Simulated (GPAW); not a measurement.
# Which band structure is which?

GeS and SnS in single layers of one structure, both computed with LDA in GPAW. They differ in one element alone, Ge and Sn, which stand in one column of the periodic table. Each panel has its zero at its own valence-band top.

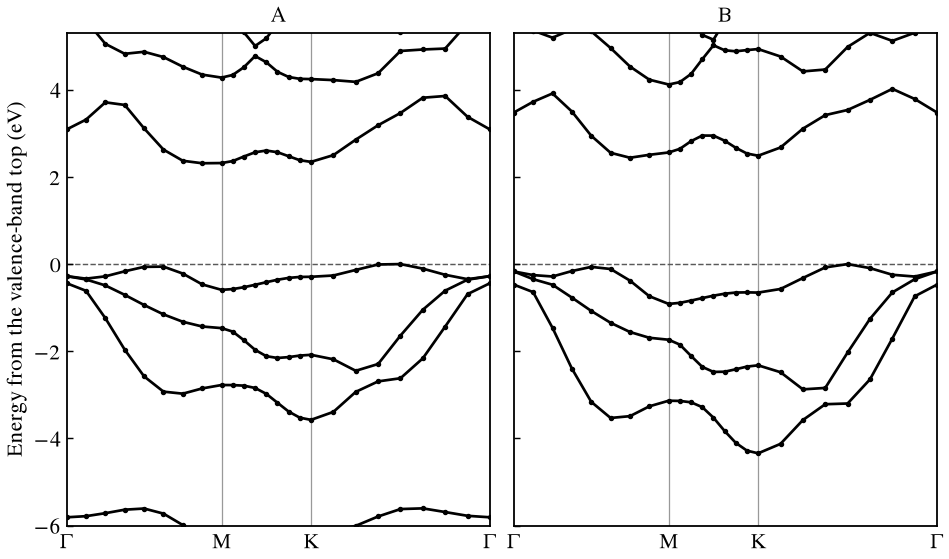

**Which panel shows which compound? The gap falls down the column in these runs.**

A is SnS and B is GeS.

```
compound  a (Å)  gap on the path (eV)      kind                                     valence top                               conduction bottom
     GeS   3.37                  2.44  indirect  between K and Γ (about 50 % of the way from K)  between M and Γ (about 25 % of the way from M)
     SnS   3.62                  2.31  indirect  between Γ and K (about 50 % of the way from Γ)  between M and Γ (about 12 % of the way from M)
```

Both gaps are indirect on this path. Spin–orbit coupling is left out, which matters most for the heaviest of them.

Wall times in the study that this comes from, which may hold more runs than are used here (GPAW, LDA, 2 atoms, cutoff 450 eV), all on 4 MPI ranks of Arm Neoverse V1, shared host:

| run | formula | k-mesh | wall time |
| --- | --- | --- | --- |
| SCF | GeS | 12×12×1 | 5.6 s |
| bands | GeS | – | 6.5 s |
| SCF | SnS | 12×12×1 | 7.1 s |
| bands | SnS | – | 8.5 s |

Each time is that of one step. Some steps read the files of earlier runs, which need not all be listed here.
